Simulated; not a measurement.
**SiHCl2F: molecular dynamics (part 1 of 3)**

The run: molecular dynamics of SiHCl2F. Method and program: RKS PBE0-D4/cc-pVDZ.

It belongs to a series of runs on one base structure; here: dynamics from the highest image of the converged band. Figures and captions count atoms from 1; the log counts them from 0 in places.

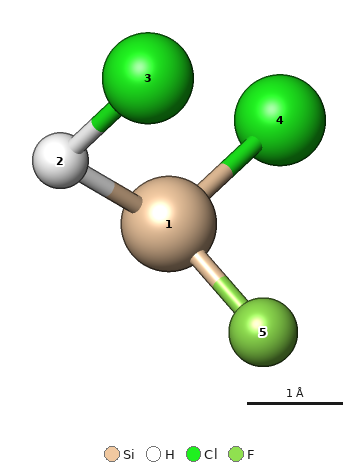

Figure 1. The starting structure (ball-and-stick view, seen at a tilt; atoms are numbered from 1 in the order of the input).

**The input**
```yaml
crystal:
  periodic: [false, false, false]
  atoms:
    - { symbol: Si, position_ang: [-0.373755, 0.015596, 0.351448] }
    - { symbol: H, position_ang: [0.837041, -0.03796, 1.444505] }
    - { symbol: Cl, position_ang: [2.112413, 0.053668, 0.472301] }
    - { symbol: Cl, position_ang: [-0.795351, 1.677938, -0.798818] }
    - { symbol: F, position_ang: [-0.605346, -1.268541, -0.637838] }
basis:
  gaussian: { orbitals: cc-pVDZ }
hamiltonian:
  xc: pbe0
  dispersion: d4
md:
  timestep: 0.5
  n_steps: 200
  ensemble: nve
  temperature: 100.0
  initial_velocities: maxwell_boltzmann
  seed: 11808
```

Machine: 1 thread of Arm Neoverse V1, 24 GiB of memory available, shared host.

Launched with:
```bash
dft run input.yaml --threads 1 --pin off --max-ram 2048MiB --backend cpu --events-out ev --progress --plain --runs-dir out
```

**The program's output**
```
Engine: dft, aarch64-unknown-linux-gnu
Functional definition: PBE0
  parameter a = 0.25
  parameter kappa = 0.804
  parameter beta = 0.06672455060314922
  exchange = (1 - a)*pbe_x(kappa = kappa, mu = beta*pi^2/3) + a*exact_x
  correlation = pbe_c(beta = beta)
812 factors; integrals over basis functions are off by at most 3.3e-4 eV
mean field evaluation 1: about -35641.7935 eV, gradient 3.0e1 eV
mean field evaluation 2: about -35638.6596 eV, gradient 5.2e1 eV
mean field evaluation 4: about -35643.5329 eV, gradient 1.1e0 eV
mean field evaluation 8: about -35643.5554 eV, gradient 4.3e-2 eV
mean field -35643.55542759 eV, -1309.8765018944 hartree, gradient 8.9e-5 eV, S^2 0.000000; 0 other end points of the search recorded, 0 dependent functions left out
the calculation of the forces begins
reference -35643.55544841 eV, -1309.8765026595 hartree; 29, 29 occupied and 44, 44 virtual orbitals, 812 factors
md step     0: t =     0.00 fs  T =   100.0 K  F+E_penalty+E_count = -35643.67641003 eV  E_kin = 0.038778 eV  conserved = -35643.63763203 eV  (25 SCF iters)
these checks for a lower state are left out or cut short: starts, cluster_reference, orbital_swaps, neighbouring_geometries, increment
812 factors; integrals over basis functions are off by at most 3.3e-4 eV
mean field evaluation 16: about -35643.5357 eV, gradient 1.8e-1 eV
mean field -35643.55530839 eV, -1309.8764975139 hartree, gradient 2.5e-5 eV, S^2 0.000000; 0 other end points of the search recorded, 0 dependent functions left out
the calculation of the forces begins
reference -35643.55532922 eV, -1309.8764982791 hartree; 29, 29 occupied and 44, 44 virtual orbitals, 812 factors
md step     1: t =     0.50 fs  T =    99.6 K  F+E_penalty+E_count = -35643.67626977 eV  E_kin = 0.038638 eV  conserved = -35643.63763132 eV  (24 SCF iters)
[... from here on the SCF iterations and repeated set-up lines of each step are left out, up to the last step ...]
md step     2: t =     1.00 fs  T =    98.5 K  F+E_penalty+E_count = -35643.67583808 eV  E_kin = 0.038209 eV  conserved = -35643.63762957 eV  (24 SCF iters)
md step     3: t =     1.50 fs  T =    96.7 K  F+E_penalty+E_count = -35643.67514256 eV  E_kin = 0.037516 eV  conserved = -35643.63762691 eV  (24 SCF iters)
md step     4: t =     2.00 fs  T =    94.4 K  F+E_penalty+E_count = -35643.67422522 eV  E_kin = 0.036601 eV  conserved = -35643.63762377 eV  (23 SCF iters)
md step     5: t =     2.50 fs  T =    91.6 K  F+E_penalty+E_count = -35643.67313805 eV  E_kin = 0.035518 eV  conserved = -35643.63762009 eV  (23 SCF iters)
md step     6: t =     3.00 fs  T =    88.5 K  F+E_penalty+E_count = -35643.67193966 eV  E_kin = 0.034323 eV  conserved = -35643.63761633 eV  (24 SCF iters)
md step     7: t =     3.50 fs  T =    85.3 K  F+E_penalty+E_count = -35643.67068996 eV  E_kin = 0.033077 eV  conserved = -35643.63761275 eV  (24 SCF iters)
md step     8: t =     4.00 fs  T =    82.1 K  F+E_penalty+E_count = -35643.66944580 eV  E_kin = 0.031836 eV  conserved = -35643.63760960 eV  (24 SCF iters)
md step     9: t =     4.50 fs  T =    79.0 K  F+E_penalty+E_count = -35643.66825702 eV  E_kin = 0.030650 eV  conserved = -35643.63760714 eV  (24 SCF iters)
md step    10: t =     5.00 fs  T =    76.2 K  F+E_penalty+E_count = -35643.66716292 eV  E_kin = 0.029557 eV  conserved = -35643.63760547 eV  (24 SCF iters)
md step    11: t =     5.50 fs  T =    73.7 K  F+E_penalty+E_count = -35643.66619003 eV  E_kin = 0.028585 eV  conserved = -35643.63760468 eV  (24 SCF iters)
md step    12: t =     6.00 fs  T =    71.6 K  F+E_penalty+E_count = -35643.66535078 eV  E_kin = 0.027746 eV  conserved = -35643.63760479 eV  (24 SCF iters)
md step    13: t =     6.50 fs  T =    69.7 K  F+E_penalty+E_count = -35643.66464335 eV  E_kin = 0.027038 eV  conserved = -35643.63760573 eV  (24 SCF iters)
md step    14: t =     7.00 fs  T =    68.2 K  F+E_penalty+E_count = -35643.66405268 eV  E_kin = 0.026445 eV  conserved = -35643.63760737 eV  (24 SCF iters)
md step    15: t =     7.50 fs  T =    66.9 K  F+E_penalty+E_count = -35643.66355267 eV  E_kin = 0.025943 eV  conserved = -35643.63760954 eV  (21 SCF iters)
md step    16: t =     8.00 fs  T =    65.8 K  F+E_penalty+E_count = -35643.66310917 eV  E_kin = 0.025497 eV  conserved = -35643.63761201 eV  (21 SCF iters)
md step    17: t =     8.50 fs  T =    64.6 K  F+E_penalty+E_count = -35643.66268385 eV  E_kin = 0.025069 eV  conserved = -35643.63761448 eV  (21 SCF iters)
md step    18: t =     9.00 fs  T =    63.5 K  F+E_penalty+E_count = -35643.66223829 eV  E_kin = 0.024622 eV  conserved = -35643.63761658 eV  (21 SCF iters)
md step    19: t =     9.50 fs  T =    62.2 K  F+E_penalty+E_count = -35643.66173893 eV  E_kin = 0.024121 eV  conserved = -35643.63761827 eV  (20 SCF iters)
md step    20: t =    10.00 fs  T =    60.7 K  F+E_penalty+E_count = -35643.66116053 eV  E_kin = 0.023541 eV  conserved = -35643.63761919 eV  (20 SCF iters)
md step    21: t =    10.50 fs  T =    59.0 K  F+E_penalty+E_count = -35643.66049028 eV  E_kin = 0.022871 eV  conserved = -35643.63761919 eV  (27 SCF iters)
md step    22: t =    11.00 fs  T =    57.0 K  F+E_penalty+E_count = -35643.65973031 eV  E_kin = 0.022112 eV  conserved = -35643.63761812 eV  (24 SCF iters)
md step    23: t =    11.50 fs  T =    54.9 K  F+E_penalty+E_count = -35643.65889919 eV  E_kin = 0.021283 eV  conserved = -35643.63761600 eV  (23 SCF iters)
md step    24: t =    12.00 fs  T =    52.7 K  F+E_penalty+E_count = -35643.65803179 eV  E_kin = 0.020419 eV  conserved = -35643.63761294 eV  (24 SCF iters)
md step    25: t =    12.50 fs  T =    50.5 K  F+E_penalty+E_count = -35643.65717800 eV  E_kin = 0.019569 eV  conserved = -35643.63760934 eV  (24 SCF iters)
md step    26: t =    13.00 fs  T =    48.5 K  F+E_penalty+E_count = -35643.65639886 eV  E_kin = 0.018794 eV  conserved = -35643.63760505 eV  (23 SCF iters)
md step    27: t =    13.50 fs  T =    46.8 K  F+E_penalty+E_count = -35643.65576346 eV  E_kin = 0.018163 eV  conserved = -35643.63760061 eV  (24 SCF iters)
md step    28: t =    14.00 fs  T =    45.8 K  F+E_penalty+E_count = -35643.65534314 eV  E_kin = 0.017747 eV  conserved = -35643.63759633 eV  (24 SCF iters)
md step    29: t =    14.50 fs  T =    45.4 K  F+E_penalty+E_count = -35643.65520638 eV  E_kin = 0.017614 eV  conserved = -35643.63759254 eV  (24 SCF iters)
md step    30: t =    15.00 fs  T =    46.0 K  F+E_penalty+E_count = -35643.65541392 eV  E_kin = 0.017824 eV  conserved = -35643.63758946 eV  (24 SCF iters)
md step    31: t =    15.50 fs  T =    47.5 K  F+E_penalty+E_count = -35643.65601499 eV  E_kin = 0.018428 eV  conserved = -35643.63758726 eV  (23 SCF iters)
md step    32: t =    16.00 fs  T =    50.2 K  F+E_penalty+E_count = -35643.65704502 eV  E_kin = 0.019459 eV  conserved = -35643.63758575 eV  (25 SCF iters)
md step    33: t =    16.50 fs  T =    54.0 K  F+E_penalty+E_count = -35643.65852640 eV  E_kin = 0.020941 eV  conserved = -35643.63758506 eV  (24 SCF iters)
md step    34: t =    17.00 fs  T =    59.0 K  F+E_penalty+E_count = -35643.66047012 eV  E_kin = 0.022885 eV  conserved = -35643.63758475 eV  (24 SCF iters)
md step    35: t =    17.50 fs  T =    65.2 K  F+E_penalty+E_count = -35643.66288136 eV  E_kin = 0.025297 eV  conserved = -35643.63758437 eV  (24 SCF iters)
md step    36: t =    18.00 fs  T =    72.7 K  F+E_penalty+E_count = -35643.66576648 eV  E_kin = 0.028183 eV  conserved = -35643.63758336 eV  (24 SCF iters)
md step    37: t =    18.50 fs  T =    81.4 K  F+E_penalty+E_count = -35643.66914213 eV  E_kin = 0.031561 eV  conserved = -35643.63758106 eV  (25 SCF iters)
md step    38: t =    19.00 fs  T =    91.5 K  F+E_penalty+E_count = -35643.67304533 eV  E_kin = 0.035469 eV  conserved = -35643.63757683 eV  (25 SCF iters)
md step    39: t =    19.50 fs  T =   103.1 K  F+E_penalty+E_count = -35643.67754423 eV  E_kin = 0.039974 eV  conserved = -35643.63756999 eV  (24 SCF iters)
md step    40: t =    20.00 fs  T =   116.5 K  F+E_penalty+E_count = -35643.68274866 eV  E_kin = 0.045189 eV  conserved = -35643.63756002 eV  (25 SCF iters)
md step    41: t =    20.50 fs  T =   132.2 K  F+E_penalty+E_count = -35643.68881970 eV  E_kin = 0.051273 eV  conserved = -35643.63754625 eV  (25 SCF iters)
md step    42: t =    21.00 fs  T =   150.7 K  F+E_penalty+E_count = -35643.69597864 eV  E_kin = 0.058450 eV  conserved = -35643.63752832 eV  (26 SCF iters)
md step    43: t =    21.50 fs  T =   172.8 K  F+E_penalty+E_count = -35643.70451375 eV  E_kin = 0.067008 eV  conserved = -35643.63750595 eV  (26 SCF iters)
md step    44: t =    22.00 fs  T =   199.4 K  F+E_penalty+E_count = -35643.71478556 eV  E_kin = 0.077307 eV  conserved = -35643.63747898 eV  (27 SCF iters)
md step    45: t =    22.50 fs  T =   231.5 K  F+E_penalty+E_count = -35643.72723005 eV  E_kin = 0.089783 eV  conserved = -35643.63744738 eV  (31 SCF iters)
md step    46: t =    23.00 fs  T =   270.6 K  F+E_penalty+E_count = -35643.74235969 eV  E_kin = 0.104949 eV  conserved = -35643.63741118 eV  (31 SCF iters)
md step    47: t =    23.50 fs  T =   318.2 K  F+E_penalty+E_count = -35643.76076284 eV  E_kin = 0.123392 eV  conserved = -35643.63737107 eV  (31 SCF iters)
md step    48: t =    24.00 fs  T =   375.9 K  F+E_penalty+E_count = -35643.78309896 eV  E_kin = 0.145772 eV  conserved = -35643.63732737 eV  (31 SCF iters)
md step    49: t =    24.50 fs  T =   445.6 K  F+E_penalty+E_count = -35643.81009318 eV  E_kin = 0.172812 eV  conserved = -35643.63728074 eV  (30 SCF iters)
md step    50: t =    25.00 fs  T =   529.4 K  F+E_penalty+E_count = -35643.84252706 eV  E_kin = 0.205295 eV  conserved = -35643.63723214 eV  (30 SCF iters)
md step    51: t =    25.50 fs  T =   629.3 K  F+E_penalty+E_count = -35643.88122691 eV  E_kin = 0.244044 eV  conserved = -35643.63718282 eV  (29 SCF iters)
md step    52: t =    26.00 fs  T =   747.6 K  F+E_penalty+E_count = -35643.92704949 eV  E_kin = 0.289915 eV  conserved = -35643.63713407 eV  (30 SCF iters, 3 dispersion substeps)
md step    53: t =    26.50 fs  T =   886.5 K  F+E_penalty+E_count = -35643.98086521 eV  E_kin = 0.343778 eV  conserved = -35643.63708734 eV  (30 SCF iters, 3 dispersion substeps)
md step    54: t =    27.00 fs  T =  1048.3 K  F+E_penalty+E_count = -35644.04353734 eV  E_kin = 0.406492 eV  conserved = -35643.63704502 eV  (29 SCF iters, 3 dispersion substeps)
md step    55: t =    27.50 fs  T =  1234.9 K  F+E_penalty+E_count = -35644.11589000 eV  E_kin = 0.478879 eV  conserved = -35643.63701056 eV  (30 SCF iters, 3 dispersion substeps)
md step    56: t =    28.00 fs  T =  1448.4 K  F+E_penalty+E_count = -35644.19865762 eV  E_kin = 0.561668 eV  conserved = -35643.63698997 eV  (30 SCF iters, 3 dispersion substeps)
md step    57: t =    28.50 fs  T =  1690.2 K  F+E_penalty+E_count = -35644.29240065 eV  E_kin = 0.655408 eV  conserved = -35643.63699263 eV  (29 SCF iters, 3 dispersion substeps)
md step    58: t =    29.00 fs  T =  1960.8 K  F+E_penalty+E_count = -35644.39737405 eV  E_kin = 0.760342 eV  conserved = -35643.63703173 eV  (29 SCF iters, 3 dispersion substeps)
md step    59: t =    29.50 fs  T =  2259.6 K  F+E_penalty+E_count = -35644.51334196 eV  E_kin = 0.876218 eV  conserved = -35643.63712415 eV  (29 SCF iters, 3 dispersion substeps)
md step    60: t =    30.00 fs  T =  2584.1 K  F+E_penalty+E_count = -35644.63934823 eV  E_kin = 1.002061 eV  conserved = -35643.63728708 eV  (29 SCF iters, 3 dispersion substeps)
md step    61: t =    30.50 fs  T =  2929.4 K  F+E_penalty+E_count = -35644.77349167 eV  E_kin = 1.135961 eV  conserved = -35643.63753092 eV  (28 SCF iters, 3 dispersion substeps)
md step    62: t =    31.00 fs  T =  3287.8 K  F+E_penalty+E_count = -35644.91279452 eV  E_kin = 1.274941 eV  conserved = -35643.63785320 eV  (28 SCF iters, 3 dispersion substeps)
md step    63: t =    31.50 fs  T =  3649.0 K  F+E_penalty+E_count = -35645.05324867 eV  E_kin = 1.415012 eV  conserved = -35643.63823632 eV  (25 SCF iters, 3 dispersion substeps)
md step    64: t =    32.00 fs  T =  4000.8 K  F+E_penalty+E_count = -35645.19008172 eV  E_kin = 1.551436 eV  conserved = -35643.63864581 eV  (29 SCF iters, 3 dispersion substeps)
md step    65: t =    32.50 fs  T =  4330.3 K  F+E_penalty+E_count = -35645.31824179 eV  E_kin = 1.679204 eV  conserved = -35643.63903770 eV  (28 SCF iters, 3 dispersion substeps)
md step    66: t =    33.00 fs  T =  4625.4 K  F+E_penalty+E_count = -35645.43300273 eV  E_kin = 1.793632 eV  conserved = -35643.63937060 eV  (28 SCF iters, 3 dispersion substeps)
md step    67: t =    33.50 fs  T =  4876.3 K  F+E_penalty+E_count = -35645.53053034 eV  E_kin = 1.890917 eV  conserved = -35643.63961319 eV  (28 SCF iters, 3 dispersion substeps)
md step    68: t =    34.00 fs  T =  5076.4 K  F+E_penalty+E_count = -35645.60829081 eV  E_kin = 1.968540 eV  conserved = -35643.63975042 eV  (28 SCF iters, 3 dispersion substeps)
md step    69: t =    34.50 fs  T =  5223.2 K  F+E_penalty+E_count = -35645.66522542 eV  E_kin = 2.025441 eV  conserved = -35643.63978488 eV  (28 SCF iters, 3 dispersion substeps)
md step    70: t =    35.00 fs  T =  5317.3 K  F+E_penalty+E_count = -35645.70168635 eV  E_kin = 2.061956 eV  conserved = -35643.63973045 eV  (28 SCF iters, 3 dispersion substeps)
md step    71: t =    35.50 fs  T =  5362.8 K  F+E_penalty+E_count = -35645.71920532 eV  E_kin = 2.079594 eV  conserved = -35643.63961097 eV  (28 SCF iters, 3 dispersion substeps)
md step    72: t =    36.00 fs  T =  5365.7 K  F+E_penalty+E_count = -35645.72015861 eV  E_kin = 2.080709 eV  conserved = -35643.63944975 eV  (28 SCF iters, 3 dispersion substeps)
md step    73: t =    36.50 fs  T =  5333.3 K  F+E_penalty+E_count = -35645.70741965 eV  E_kin = 2.068149 eV  conserved = -35643.63927072 eV  (28 SCF iters, 3 dispersion substeps)
md step    74: t =    37.00 fs  T =  5273.4 K  F+E_penalty+E_count = -35645.68402507 eV  E_kin = 2.044932 eV  conserved = -35643.63909277 eV  (29 SCF iters, 3 dispersion substeps)
md step    75: t =    37.50 fs  T =  5193.6 K  F+E_penalty+E_count = -35645.65290043 eV  E_kin = 2.013971 eV  conserved = -35643.63892900 eV  (29 SCF iters, 3 dispersion substeps)
md step    76: t =    38.00 fs  T =  5100.5 K  F+E_penalty+E_count = -35645.61666386 eV  E_kin = 1.977877 eV  conserved = -35643.63878736 eV  (29 SCF iters, 3 dispersion substeps)
md step    77: t =    38.50 fs  T =  4999.9 K  F+E_penalty+E_count = -35645.57751449 eV  E_kin = 1.938844 eV  conserved = -35643.63867052 eV  (29 SCF iters, 3 dispersion substeps)
md step    78: t =    39.00 fs  T =  4896.1 K  F+E_penalty+E_count = -35645.53720260 eV  E_kin = 1.898624 eV  conserved = -35643.63857876 eV  (30 SCF iters, 3 dispersion substeps)
md step    79: t =    39.50 fs  T =  4792.8 K  F+E_penalty+E_count = -35645.49705031 eV  E_kin = 1.858539 eV  conserved = -35643.63851171 eV  (29 SCF iters, 3 dispersion substeps)
md step    80: t =    40.00 fs  T =  4692.1 K  F+E_penalty+E_count = -35645.45798599 eV  E_kin = 1.819518 eV  conserved = -35643.63846765 eV  (30 SCF iters, 3 dispersion substeps)
md step    81: t =    40.50 fs  T =  4595.7 K  F+E_penalty+E_count = -35645.42057496 eV  E_kin = 1.782128 eV  conserved = -35643.63844680 eV  (28 SCF iters, 3 dispersion substeps)
md step    82: t =    41.00 fs  T =  4504.1 K  F+E_penalty+E_count = -35645.38503357 eV  E_kin = 1.746585 eV  conserved = -35643.63844843 eV  (29 SCF iters, 3 dispersion substeps)
md step    83: t =    41.50 fs  T =  4416.9 K  F+E_penalty+E_count = -35645.35124161 eV  E_kin = 1.712769 eV  conserved = -35643.63847278 eV  (29 SCF iters, 3 dispersion substeps)
md step    84: t =    42.00 fs  T =  4332.9 K  F+E_penalty+E_count = -35645.31874443 eV  E_kin = 1.680224 eV  conserved = -35643.63852059 eV  (29 SCF iters, 3 dispersion substeps)
md step    85: t =    42.50 fs  T =  4250.2 K  F+E_penalty+E_count = -35645.28673521 eV  E_kin = 1.648141 eV  conserved = -35643.63859459 eV  (30 SCF iters, 3 dispersion substeps)
md step    86: t =    43.00 fs  T =  4165.5 K  F+E_penalty+E_count = -35645.25400256 eV  E_kin = 1.615306 eV  conserved = -35643.63869689 eV  (29 SCF iters, 3 dispersion substeps)
md step    87: t =    43.50 fs  T =  4074.6 K  F+E_penalty+E_count = -35645.21887688 eV  E_kin = 1.580048 eV  conserved = -35643.63882879 eV  (30 SCF iters, 3 dispersion substeps)
md step    88: t =    44.00 fs  T =  3971.9 K  F+E_penalty+E_count = -35645.17922370 eV  E_kin = 1.540235 eV  conserved = -35643.63898846 eV  (29 SCF iters, 3 dispersion substeps)
md step    89: t =    44.50 fs  T =  3851.0 K  F+E_penalty+E_count = -35645.13252348 eV  E_kin = 1.493355 eV  conserved = -35643.63916806 eV  (30 SCF iters, 3 dispersion substeps)
md step    90: t =    45.00 fs  T =  3704.9 K  F+E_penalty+E_count = -35645.07604744 eV  E_kin = 1.436693 eV  conserved = -35643.63935432 eV  (29 SCF iters, 3 dispersion substeps)
md step    91: t =    45.50 fs  T =  3526.7 K  F+E_penalty+E_count = -35645.00710426 eV  E_kin = 1.367580 eV  conserved = -35643.63952423 eV  (32 SCF iters, 3 dispersion substeps)
```

Run time: the PBE0-D4/cc-pVDZ dynamics run behind this (5 atoms in its input) took 9.9 min of wall time on one thread of Arm Neoverse V1. The machine was shared with other jobs. The program was a development build.
